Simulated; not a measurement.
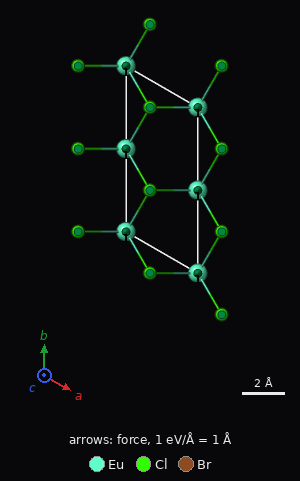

Starting geometry of a slab of composition EuBrCl (coarse preliminary run) with the computed forces as green arrows. The picture is a ball-and-stick view of the 1 × 2 repeat of the cell, outlined in the plane, without the vacuum, seen along the c axis.

Method: DFT PBE+D3(BJ), scalar-relativistic, plane waves, PAW. (plane-wave cutoff 420 eV; k-point mesh 6 × 6 × 1; occupations gaussian; smearing width 0.1 eV; collinear spin; cell and atoms relaxed; force threshold 0.05 eV/Å; at most 80 steps)

What follows when this structure is relaxed?

It isn't relaxed: the largest force vector, on the Eu atom, is 1.03 eV/Å. The final displacements follow the starting forces only in part (cosine between the two patterns 0.80). The largest move relative to the cell and the layer's centre is that of the Cl atom, 0.13 Å along the normal (−c). By element the largest moves are Cl 0.13 Å, Eu 0.08 Å, Br 0.05 Å. In the plane the drawn cell goes a 3.975 → 4.132 Å (+4.0 %), b 7.950 → 8.265 Å (+4.0 %). Among the contacts that change: Br–Eu 2.934 → 3.026 Å, Cl–Eu 2.934 → 2.883 Å. Bond angles that change, for instance: Cl–Eu–Cl 85.3° → 91.5°, Eu–Cl–Eu 85.3° → 91.5°, Cl–Eu–Br 77.1° → 72.1°. Over 4 accepted moves (5 points after the start) the energy falls by 0.120 eV per cell of the calculation. Largest force component: 1 eV/Å at the start, 0.036 eV/Å at the end. At 1 point the geometry stayed and the basis and grid were re-selected for the new cell (energy shift of 1.7 meV per cell of the calculation at most each time).

Limits of the set-up: 4f states are treated without a Hubbard U.

Time and hardware: the PBE+D3(BJ) cell relaxation behind this (3 atoms in its input) needed 34 s (wall time) on 4 threads of Arm Neoverse V2, with a peak memory of 0.82 GiB. Launch command: `dft run input.yaml --threads 4 --pin off --max-ram 10240MiB --backend cpu --events-out ev --progress --plain --runs-dir out`. The host was shared with other jobs. The program was a development build.
